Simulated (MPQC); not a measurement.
**MgHCl (SMILES [MgH][Cl]) at 6 levels**

We compute a comparison of 6 runs (HF/STO-3G, HF/def2-SVP, HF/def2-TZVP, PBE0/def2-SVP, B3LYP/def2-SVPD, PBE/def2-TZVP) of MgHCl. 

Program for the calculation: MPQC 2.3.1.

### 1 The molecule

MgHCl: 3 atoms, total charge 0, spin state singlet. As SMILES, `[MgH][Cl]`. Geometry: relaxed at PBE0-D4/def2-TZVP.

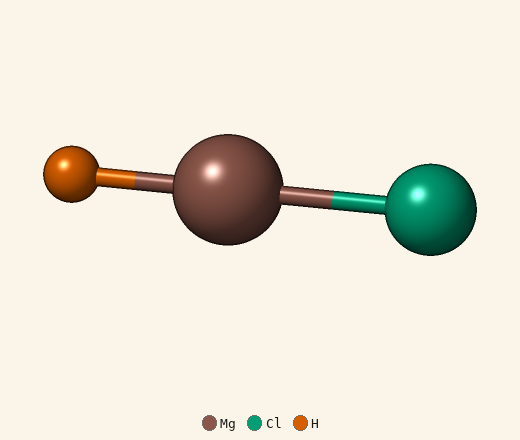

Viewed from a chosen angle; magnesium brown, chlorine teal, hydrogen orange.

### 2 Energy and forces at HF/STO-3G (run 1)

The input, run.in:

```
% ClHMg
molecule<Molecule>: (
    symmetry = c1
    unit = angstrom
    { atoms geometry } = {
        Mg [ -0.150000 -0.002000 -0.082600 ]
        Cl [ 1.766500 -0.265500 0.937500 ]
        H  [ -1.627500 0.202700 -0.868200 ]
    }
)
basis<GaussianBasisSet>: (
    name = "STO-3G"
    molecule = $:molecule
    basisdir = "."
    puream = yes
)
mpqc: (
    checkpoint = no
    savestate = no
    restart = no
    do_energy = yes
    do_gradient = yes
    optimize = no
    mole<CLHF>: (
        molecule = $:molecule
        basis = $:basis
        total_charge = 0
        memory = 1000000000
        print_evals = yes
        print_npa = yes
        maxiter = 120
        value_accuracy = 1e-08
        guess_wavefunction<ExtendedHuckelWfn>: (
            molecule = $:molecule
            total_charge = 0
            multiplicity = 1
            basis<GaussianBasisSet>: (
                name = "STO-3G"
                molecule = $:molecule
            )
        )
    )
)
```

The basis set STO-3G is read from a file made from the Basis Set Exchange's data (not shown).

Command:

```sh
$ mpqc run.in > run.out
```

The log of the run:

```text
MPQC: Massively Parallel Quantum Chemistry
[...]
  CLSCF::init: total charge = 0
[...]
  nbasis = 19
[...]
  iter     1 energy = -645.4586704185 delta = 5.50962e-01
[...]
  LUMO is    16   A =   0.342320
  total scf energy = -652.3589319144
[...]
Value of the MolecularEnergy: -652.3589319144
  Gradient of the MolecularEnergy:
      1    0.0259609653
      2   -0.0036450127
      3    0.0137778992
      4    0.0245544549
      5   -0.0033662638
      6    0.0130748579
      7   -0.0505154202
      8    0.0070112764
      9   -0.0268527570
  Function Parameters:
    value_accuracy    = 3.292771e-09 (1.000000e-08) (computed)
[...]
      symmetry = c1
[...]
```

Run time: 0.14 s. Hardware: 1 thread of Arm Neoverse V1, shared host.

### 3 Energy and forces at HF/def2-SVP (run 2)

The input, job.in:

```
% ClHMg
molecule<Molecule>: (
    symmetry = c1
    unit = angstrom
    { atoms geometry } = {
        Mg [ -0.150000      -0.002000      -0.082600 ]
        Cl [ 1.766500      -0.265500       0.937500 ]
        H  [ -1.627500       0.202700      -0.868200 ]
    }
)
basis<GaussianBasisSet>: (
    name = "def2-SVP"
    molecule = $:molecule
    basisdir = "."
    puream = yes
)
mpqc: (
    checkpoint = no
    savestate = no
    restart = no
    do_energy = yes
    do_gradient = yes
    optimize = no
    mole<CLHF>: (
        molecule = $:molecule
        basis = $:basis
        total_charge = 0
        memory = 1000000000
        print_evals = yes
        print_npa = yes
        maxiter = 120
        value_accuracy = 1e-08
        guess_wavefunction<ExtendedHuckelWfn>: (
            molecule = $:molecule
            total_charge = 0
            multiplicity = 1
            basis<GaussianBasisSet>: (
                name = "STO-3G"
                molecule = $:molecule
            )
        )
    )
)
```

The basis set def2-SVP is read from a file made from the Basis Set Exchange's data (not shown).

Command:

```sh
$ mpqc job.in > job.out
```

The log of the run:

```text
MPQC: Massively Parallel Quantum Chemistry
[...]
  CLSCF::init: total charge = 0
[...]
  nbasis = 41
[...]
  iter     1 energy = -652.4734744803 delta = 2.53890e-01
[...]
  LUMO is    16   A =   0.047855
  total scf energy = -659.5396553017
[...]
Value of the MolecularEnergy: -659.5396553017
  Gradient of the MolecularEnergy:
      1    0.0060274875
      2   -0.0008479667
      3    0.0031979833
      4   -0.0064436798
      5    0.0008945124
      6   -0.0034252148
      7    0.0004161923
      8   -0.0000465457
      9    0.0002272314
  Function Parameters:
    value_accuracy    = 3.405002e-09 (1.000000e-08) (computed)
[...]
      symmetry = c1
[...]
```

Wall time 0.64 s (1 thread of Arm Neoverse V1, shared host).

Run 3 isn't shown in full; the table further down has it.

### 4 Energy and forces at PBE0/def2-SVP (run 4)

The input, mol.in:

```
molecule<Molecule>: (
  symmetry = c1
  unit = angstrom
  { atoms geometry } = {
    Mg [ -0.150000      -0.002000      -0.082600 ]
    Cl [ 1.766500      -0.265500       0.937500 ]
    H  [ -1.627500       0.202700      -0.868200 ]
  }
)
basis<GaussianBasisSet>: (
  name = "def2-SVP"
  molecule = $:molecule
  basisdir = "."
  puream = yes
)
mpqc: (
  checkpoint = no
  savestate = no
  restart = no
  do_energy = yes
  do_gradient = yes
  optimize = no
  mole<CLKS>: (
    molecule = $:molecule
    basis = $:basis
    total_charge = 0
    memory = 1000000000
    print_evals = yes
    print_npa = yes
    maxiter = 120
    value_accuracy = 1e-08
    functional<SumDenFunctional>: (
      a0 = 0.25
      coefs = [ 0.75 1 ]
      funcs: [ <PBEXFunctional>: () <PBECFunctional>: () ]
    )
    integrator<RadialAngularIntegrator>: ( grid = xfine )
    guess_wavefunction<CLHF>: (
      molecule = $:molecule
      total_charge = 0
      memory = 1000000000
      value_accuracy = 1e-3
      basis<GaussianBasisSet>: (
        name = "STO-3G"
        molecule = $:molecule
      )
    )
  )
)
```

The basis set def2-SVP is read from a file made from the Basis Set Exchange's data (not shown).

Command:

```sh
$ mpqc mol.in > mol.out
```

The log of the run:

```text
MPQC: Massively Parallel Quantum Chemistry
[...]
      CLSCF::init: total charge = 0
[...]
      nbasis = 19
[...]
      iter     1 energy = -651.8119103467 delta = 5.65001e-01
[...]
  Integrated electron density error = 0.001466993210
  iter     1 energy = -660.1983422720 delta = 2.64396e-01
  Integrated electron density error = 0.000259175678
  iter     2 energy = -660.3942281785 delta = 6.27927e-02
[...]
  Integrated electron density error = 0.000005006961
  iter    11 energy = -660.4603118861 delta = 1.56373e-07
  Integrated electron density error = 0.000005006961
  iter    12 energy = -660.4603118861 delta = 1.39621e-07
  Integrated electron density error = 0.000005006977
  iter    13 energy = -660.4603118861 delta = 2.13938e-08
[...]
  LUMO is    16   A =  -0.031554
  total scf energy = -660.4603118861
[...]
  Integrated electron density error = 0.000004989200
  Total Gradient:
[...]
Value of the MolecularEnergy: -660.4603118861
  Gradient of the MolecularEnergy:
      1    0.0047228076
      2   -0.0006700266
      3    0.0025126084
      4   -0.0049354736
      5    0.0006887362
      6   -0.0026315021
      7    0.0002126660
      8   -0.0000187096
      9    0.0001188937
  Closed Shell Kohn-Sham (CLKS) Parameters:
    Function Parameters:
[...]
        symmetry = c1
[...]
```

Wall time 7.8 s (1 thread of Arm Neoverse V1, shared host).

Run 5 isn't shown in full; the table further down has it.

### 5 Energy and gradient at PBE/def2-TZVP (run 6)

The input, run.in:

```
molecule<Molecule>: (
   symmetry = c1
   unit = angstrom
   { atoms geometry } = {
      Mg [ -0.150000      -0.002000      -0.082600 ]
      Cl [ 1.766500      -0.265500       0.937500 ]
      H  [ -1.627500       0.202700      -0.868200 ]
   }
)
basis<GaussianBasisSet>: (
   name = "def2-TZVP"
   molecule = $:molecule
   basisdir = "."
   puream = yes
)
mpqc: (
   checkpoint = no
   savestate = no
   restart = no
   do_energy = yes
   do_gradient = yes
   optimize = no
   mole<CLKS>: (
      molecule = $:molecule
      basis = $:basis
      total_charge = 0
      memory = 1000000000
      print_evals = yes
      print_npa = yes
      maxiter = 120
      value_accuracy = 1e-08
      functional<StdDenFunctional>: ( name = "PBE" )
      integrator<RadialAngularIntegrator>: ( grid = xfine )
      guess_wavefunction<ExtendedHuckelWfn>: (
         molecule = $:molecule
         total_charge = 0
         multiplicity = 1
         basis<GaussianBasisSet>: (
            name = "STO-3G"
            molecule = $:molecule
         )
      )
   )
)
```

The basis set def2-TZVP is read from a file made from the Basis Set Exchange's data (not shown).

Command:

```sh
$ mpqc run.in > run.out
```

The log of the run:

```text
MPQC: Massively Parallel Quantum Chemistry
[...]
  CLSCF::init: total charge = 0
[...]
  nbasis = 75
[...]
  Integrated electron density error = 0.001737922456
  iter     1 energy = -653.2569863056 delta = 1.03937e-01
  Integrated electron density error = 0.000125297740
  iter     2 energy = -657.1916986499 delta = 9.55445e-02
[...]
  Integrated electron density error = 0.000005451449
  iter    15 energy = -660.6309445508 delta = 3.36807e-07
  Integrated electron density error = 0.000005451449
  iter    16 energy = -660.6309445508 delta = 1.23611e-07
  Integrated electron density error = 0.000005451456
  iter    17 energy = -660.6309445508 delta = 2.34293e-08
[...]
  LUMO is    16   A =  -0.061710
  total scf energy = -660.6309445508
[...]
  Integrated electron density error = 0.000005437089
  Total Gradient:
[...]
Value of the MolecularEnergy: -660.6309445508
  Gradient of the MolecularEnergy:
      1    0.0011137914
      2   -0.0001784057
      3    0.0005908143
      4   -0.0027295574
      5    0.0003928571
      6   -0.0014549145
      7    0.0016157660
      8   -0.0002144514
      9    0.0008641001
  Closed Shell Kohn-Sham (CLKS) Parameters:
    Function Parameters:
[...]
        symmetry = c1
[...]
```

It took 26 s on 1 thread of Arm Neoverse V1, shared host; peak memory 0.51 GiB.

### 6 Overview of the runs

| run | level | starting guess | integration grid | energy (Eh) | HOMO energy (eV) | LUMO energy (eV) | HOMO–LUMO gap (eV) | wall time |
| --- | --- | --- | --- | --- | --- | --- | --- | --- |
| 1 | HF/STO-3G | huckel STO-3G | – | -652.358932 | -8.40 | 9.31 | 17.71 | 0.14 s |
| 2 | HF/def2-SVP | huckel STO-3G | – | -659.539655 | -11.21 | 1.30 | 12.51 | 0.64 s |
| 3 | HF/def2-TZVP | STO-3G | – | -659.767714 | -11.22 | 1.25 | 12.47 | 6 s |
| 4 | PBE0/def2-SVP | STO-3G | xfine | -660.460312 | -8.27 | -0.86 | 7.41 | 7.8 s |
| 5 | B3LYP/def2-SVPD | 3-21G | xfine | -660.766612 | -8.17 | -1.27 | 6.89 | 14 s |
| 6 | PBE/def2-TZVP | huckel STO-3G | xfine | -660.630945 | -7.08 | -1.68 | 5.40 | 26 s |

### 7 What came out

| quantity | value |
| --- | --- |
| run 6: total energy | -660.63094 Eh |
| run 6: HOMO energy | -7.08 eV |
| run 6: LUMO energy | -1.68 eV |
| run 6: HOMO–LUMO gap | 5.40 eV |
| run 6: largest force on an atom | 0.160 eV/Å |

**Reading.** The HOMO–LUMO gap runs from 5.40 eV (PBE/def2-TZVP) to 17.71 eV (HF/STO-3G). The two ends differ in method and basis. Totals of different functionals can't be ranked against each other. In run 1 the basis is minimal, so the values are rough. All runs together took 54 s, the longest 26 s.
